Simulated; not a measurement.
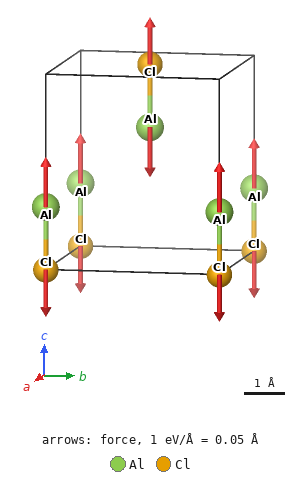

Starting geometry of solid AlCl (a generated structure, set up in Pmmn) (coarse preliminary run) with the computed forces as red arrows. A ball-and-stick model of the cell of the calculation, seen slightly off an axis.

These are results of an electronic-structure code, DFT PBE, scalar-relativistic, plane waves, PAW, not measurements.

Input file:
```yaml
crystal:
  lattice:
    - [4.38269096, 0.0, 0.0]
    - [0.0, 4.50024957, 0.0]
    - [0.0, 0.0, 5.01069887]
  atoms:
    - { symbol: Al, position: [0.0, 0.0, 0.3197535] }
    - { symbol: Al, position: [0.5, 0.5, 0.6802465] }
    - { symbol: Cl, position: [0.0, 0.0, 0.99813193] }
    - { symbol: Cl, position: [0.5, 0.5, 0.00186807] }
basis:
  ecutwfc: 420
kpoints:
  mp_grid: { grid: [4, 4, 4] }
hamiltonian:
  xc: pbe
scf:
  occupations: { method: gaussian, width: 0.1 }
  lower_state_search: "off"
output:
  forces: true
  stress: true
  eigenvalues: true
relax:
  adjacent_minimum: "off"
  f_tol: 0.04
  max_steps: 70
  cell: { stress_tol: 0.4 }
```

Command:
```bash
dft run input.yaml --threads 1 --pin off --max-ram 2048MiB --backend cpu --events-out ev --progress --plain --runs-dir out
```

> Is this structure relaxed? If not, where do the atoms go?

It isn't relaxed: the largest force vector, on Al atoms, is 25.76 eV/Å. The final displacements have little in common with the starting forces (cosine between the two patterns −0.22). The largest moves relative to the cell, 1.62 Å, are those of Cl3 and Cl4. Cl3 goes along +c. Largest moves by element: Cl 1.62 Å, Al 0.95 Å. The drawn cell changes as follows: a 4.383 → 3.303 Å (−24.6 %), b 4.500 → 3.906 Å (−13.2 %), c 5.011 → 8.592 Å (+71.5 %); the volume changes by +12.2 %. Some distances before and after: Al1–Cl3 1.612 → 2.094 Å. The space group stays Pmmn (No. 59). Over 19 accepted moves (23 points after the start) the energy falls by 10.919 eV per cell of the calculation. Largest force component: 26 eV/Å at the start, 0.015 eV/Å at the end. Pressure: 44.69 GPa at the start and 0.12 GPa at the end. The line search rejected the trial steps at points 12, 21 of the run, counted from 0. The SCF was repeated twice at an unchanged geometry on a basis and grid sized afresh for the cell, which shifted the energy by 0.157 eV per cell of the calculation at most. Cost: 42 s on 1 thread of Intel(R) Xeon(R) 6975P-C (Granite Rapids), with other jobs on the host, peak memory 0.42 GiB.
